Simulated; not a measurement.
C$_{3}$H$_{4}$FN: several calculations on one system

**1. Relaxation**

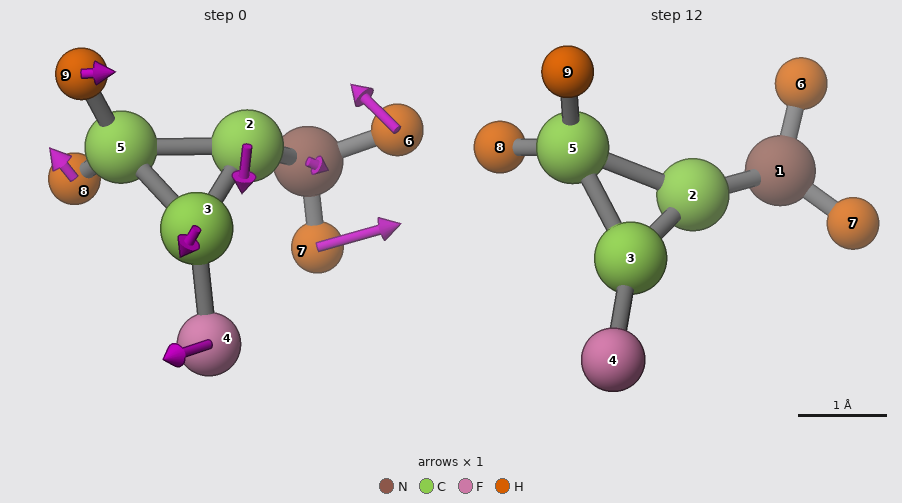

The structure of C$_{3}$H$_{4}$FN before (left) and after (right) a relaxation, at one scale. The purple arrows give the displacements, at their true length.

Style: ball-and-stick. Shown at a tilt.

The run was meant to prepare an end point of a later path (inversion) calculation, from a guessed geometry; whether the relaxed structure still is that end point isn't judged here.

Method: RKS LDA/6-31G*.

Input
```yaml
crystal:
  periodic: [false, false, false]
  atoms:
    - { symbol: "N", position_ang: [-0.9771, 0.8934, -0.2853] }
    - { symbol: C, position_ang: [0.094, 0.4859, 0.341] }
    - { symbol: C, position_ang: [1.0949, -0.1962, -0.1768] }
    - { symbol: F, position_ang: [1.2209, -0.478, -1.4808] }
    - { symbol: C, position_ang: [0.3083, -0.8572, 0.8046] }
    - { symbol: H, position_ang: [-1.0699, 1.9715, -0.2569] }
    - { symbol: H, position_ang: [-0.9842, 0.6711, -1.2781] }
    - { symbol: H, position_ang: [-0.3237, -1.6016, 0.4614] }
    - { symbol: H, position_ang: [0.7254, -0.9353, 1.8539] }
basis:
  gaussian: { orbitals: "6-31G*" }
hamiltonian:
  xc: lda
relax:
  f_tol: 0.015
  max_steps: 40
```

Command:
```bash
dft run input.yaml --threads 1 --pin off --max-ram 2048MiB --backend cpu --events-out ev --progress --plain --runs-dir out
```

Question: Summarise the run.

Answer: The largest move after the best rigid fit is that of H7, 1.02 Å. By element the largest moves are H 1.02 Å, F 0.82 Å, C 0.65 Å, N 0.29 Å. Near-neighbour distances that change, for instance: C2–C5 1.437 → 1.527 Å, C5–H8 1.035 → 1.112 Å, N1–H6 1.082 → 1.023 Å, C3–C5 1.421 → 1.476 Å. Bond angles that change, for instance: N1–C2–C3 126.6° → 156.8°, C2–C3–F4 124.3° → 149.0°, N1–C2–C5 124.7° → 139.8°. Over 10 accepted moves (12 points after the start) the energy falls by 171.3 kJ/mol. Largest force component: 4.9 eV/Å at the start, 0.014 eV/Å at the end. The line search rejected the trial steps at points 6, 9 of the run, counted from 0. Cost: 24 s on 1 thread of Arm Neoverse V1, with other jobs on the host, peak memory 0.15 GiB.

**2. Relaxation**

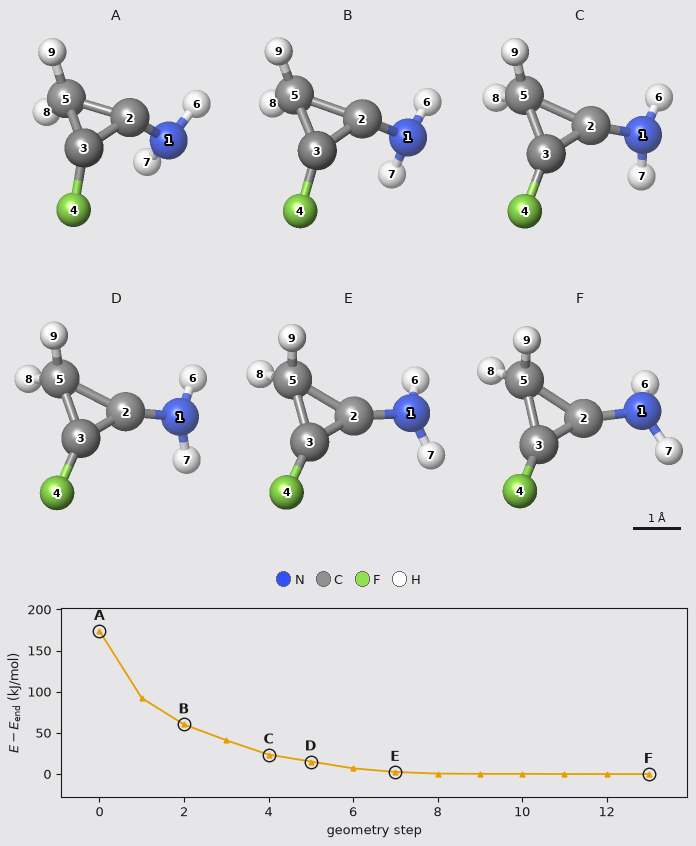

Frames of a relaxation of C$_{3}$H$_{4}$FN, marked on the history of the run. The picture is a ball-and-stick view, seen at a tilt.

The run was meant to prepare an end point of a later path (inversion) calculation, from a guessed geometry; whether the relaxed structure still is that end point isn't judged here.

The calculation used RKS LDA/6-31G*. Settings: no spin polarisation; force threshold 0.015 eV/Å; at most 40 steps.

> What happens along the run?

The atom that moves furthest after the best rigid fit is H7 (1.38 Å). By element the largest moves are H 1.38 Å, C 0.67 Å, F 0.62 Å, N 0.36 Å. Among the contacts that change: C2–C5 1.437 → 1.527 Å, C5–H8 1.035 → 1.111 Å, N1–H6 1.082 → 1.023 Å, C3–C5 1.421 → 1.475 Å. Among the angles between lasting bonds that change: N1–C2–C3 126.6° → 156.9°, C2–C3–F4 124.3° → 149.1°, N1–C2–C5 124.7° → 139.8°. Over 13 geometry steps the energy falls by 173.8 kJ/mol. Largest force component: 5 eV/Å at the start, 0.013 eV/Å at the end. From step 0 to 2: H7 moves most (0.40 Å), energy −113.6 kJ/mol. From step 2 to 4: H7 moves most (0.38 Å), energy −36.6 kJ/mol. From step 4 to 5: H7 moves most (0.20 Å), energy −8.39 kJ/mol. From step 5 to 7: H7 moves most (0.36 Å), energy −12.7 kJ/mol. From step 7 to 13: H7 moves most (0.22 Å), energy −2.54 kJ/mol.

**3. Path**

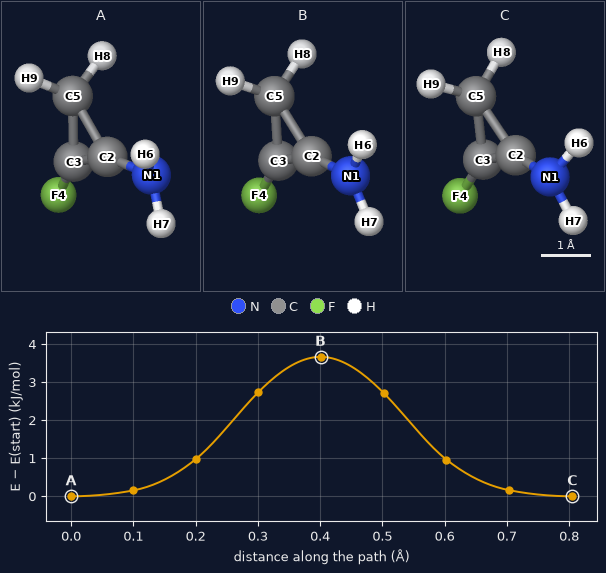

NEB run on C3H4FN. Images are numbered from 0 (start) to 8 (end). Frames A to C are images 0, 4, 8. Style: ball-and-stick. Shown from a free direction.

These are results of RKS LDA/6-31G* in the program, not measurements.

The input:
```yaml
crystal:
  periodic: [false, false, false]
  atoms:
    - { symbol: "N", position_ang: [-1.067682, 1.085571, -0.49869] }
    - { symbol: C, position_ang: [-0.064483, 0.211923, -0.224615] }
    - { symbol: C, position_ang: [0.972433, -0.535822, -0.471476] }
    - { symbol: F, position_ang: [1.878436, -0.967289, -1.330217] }
    - { symbol: C, position_ang: [0.310367, -0.847362, 0.809839] }
    - { symbol: H, position_ang: [-1.442485, 1.586905, 0.309856] }
    - { symbol: H, position_ang: [-0.917982, 1.695238, -1.305654] }
    - { symbol: H, position_ang: [-0.339184, -1.743142, 0.918611] }
    - { symbol: H, position_ang: [0.75918, -0.532422, 1.775345] }
basis:
  gaussian: { orbitals: "6-31G*" }
hamiltonian:
  xc: lda
neb:
  order_check: false
  images: 7
  f_tol: 0.05
  max_iterations: 60
  initial_path: idpp
  final_atoms:
    - { symbol: "N", position_ang: [-0.81750723, 1.33922449, -0.33154937] }
    - { symbol: C, position_ang: [-0.05995211, 0.21653736, -0.22208051] }
    - { symbol: C, position_ang: [0.88206998, -0.62739176, -0.53165709] }
    - { symbol: F, position_ang: [1.86693101, -0.97980828, -1.33768114] }
    - { symbol: C, position_ang: [0.31714776, -0.83923833, 0.81464227] }
    - { symbol: H, position_ang: [-1.73722899, 1.28766982, 0.11268526] }
    - { symbol: H, position_ang: [-0.85441681, 1.76042291, -1.26255955] }
    - { symbol: H, position_ang: [-0.37908379, -1.68074471, 1.01559671] }
    - { symbol: H, position_ang: [0.87064018, -0.52307151, 1.72560242] }
```

Run as
```bash
dft run input.yaml --threads 1 --pin off --max-ram 2048MiB --backend cpu --events-out ev --progress --plain --runs-dir out
```

> What happens along the path, and what is the barrier?

The motion is an umbrella inversion at N1. No bond forms or breaks between the ends. Among the angles between lasting bonds that change up to the highest image: H6–N1–H7 112.7° → 118.4°, C2–N1–H7 115.8° → 121.4°. The two ends have the same energy, and the highest point, image 4, lies 3.67 kJ/mol above the start. The band converged in 6 iterations. The largest component of the band force went from 0.56 to 0.032 eV/Å. The climbing image converged on the top of the path. Its vibrational analysis gives one imaginary mode (413i cm⁻¹), as a transition state must have.

Cost: 74 s on 1 thread of Arm Neoverse V1 (shared host), peak memory 0.15 GiB.
